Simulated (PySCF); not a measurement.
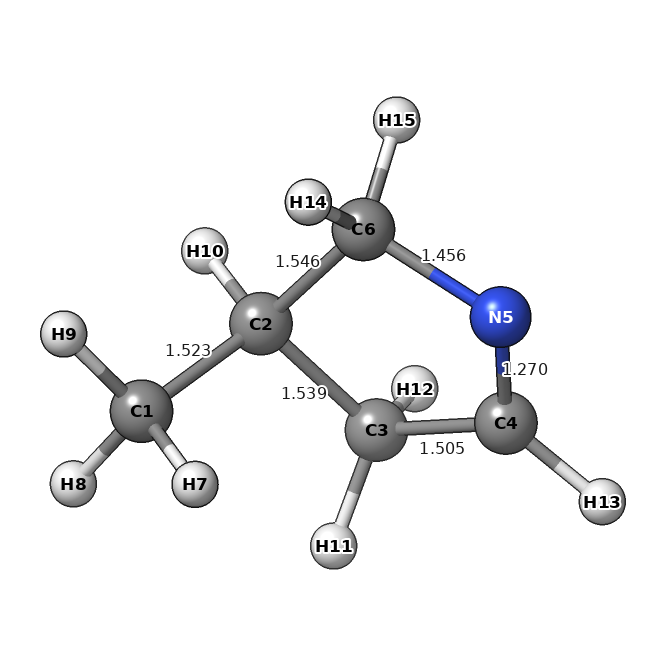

The numbers beside the sticks are distances in Å. Sticks don't show bond order. The geometry was computed by an optimisation with PBE0-D3(BJ)/def2-SVP. No frequency run is at hand to confirm it as a minimum.

Which of the marked bonds are single, double, triple or aromatic?

C1–C2 single; C2–C3 single; C2–C6 single; C3–C4 single; C4–N5 double; N5–C6 single.

Write the SMILES.

C[C@@H]1CC=NC1

Run time: the PBE0-D3(BJ)/def2-SVP geometry optimisation behind this (15 atoms in its input) needed 43 s (wall time) on one thread (processor not recorded).
